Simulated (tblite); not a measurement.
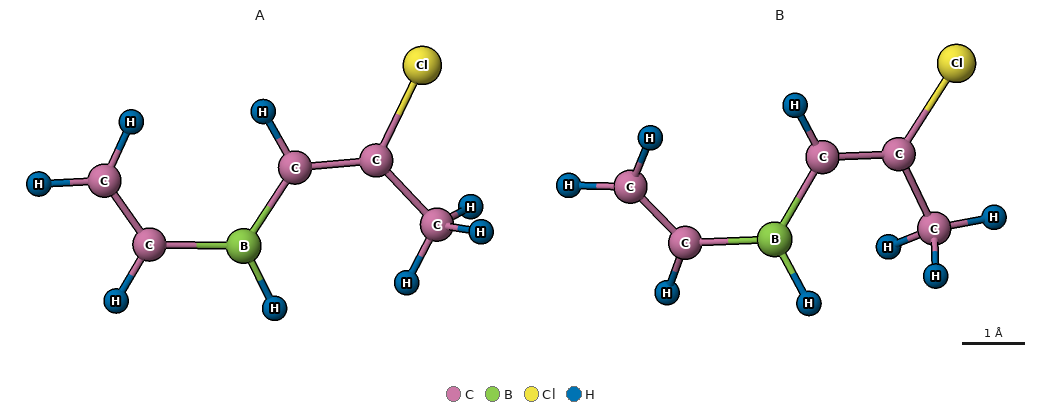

Two geometries of C$_{5}$H$_{8}$BCl, drawn at one scale. One is the start of a relaxation, the other its converged end. The picture is a ball-and-stick view, seen at a tilt.

Theory: GFN2-xTB geometry optimisation, gas phase (tblite). 

> Which of the two is the end point?

Structure A is the relaxed one. After 127 geometry steps the energy has fallen by 41.5 kJ/mol. The atom that moves furthest after the best rigid fit is an H atom (1.79 Å). By element the largest moves are H 1.79 Å, C 0.53 Å, B 0.53 Å, Cl 0.24 Å. Among the contacts that change: C–H 1.114 → 1.089 Å, B–C 1.566 → 1.541 Å, C–Cl 1.767 → 1.745 Å, C–H 1.096 → 1.078 Å. Bond angles that change, for instance: B–C–C 116.9° → 126.8°, C–C–C 119.4° → 128.6°, C–C–Cl 121.0° → 112.0°. Among other motions, groups turn about C–C by about 65°, B–C by about 40°, B–C by about 30°.

Cost: the GFN2-xTB geometry optimisation behind this (15 atoms in its input) took 0.56 s on one thread of AMD EPYC 9R45, with a peak memory of 0.18 GiB. The host was shared with other jobs.
